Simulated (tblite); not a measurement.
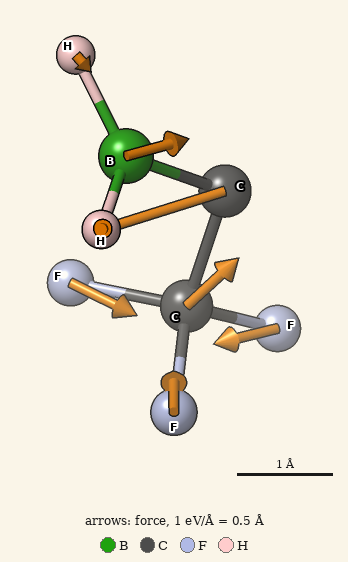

Starting geometry of C2H2BF3 (multiplicity 3) with the computed forces as orange arrows. A ball-and-stick model, seen from a free direction.

Level of theory: GFN2-xTB geometry optimisation, gas phase in tblite. 

Question: Is this structure relaxed? If not, where do the atoms go?

Answer: It isn't relaxed: the largest force vector, on a C atom, is 3.19 eV/Å. The final displacements follow the starting forces only in part (cosine between the two patterns 0.38). After 44 geometry steps the energy has fallen by 73.2 kJ/mol. The largest move after the best rigid fit is that of a C atom, 0.71 Å. By element the largest moves are C 0.71 Å, H 0.60 Å, F 0.59 Å, B 0.16 Å. Some distances before and after: B–C 1.577 → 1.463 Å, C–C 1.524 → 1.448 Å, C–F 1.390 → 1.350 Å, B–H 1.189 → 1.170 Å. Among the angles between lasting bonds that change: B–C–C 113.5° → 153.7°, F–C–F 109.8° → 105.2°, C–C–F 109.4° → 113.2°. Among other motions, groups turn about B–C by about 60°, C–C by about 45°. The run took 0.16 s on 1 thread of Arm Neoverse V1, on a shared host.
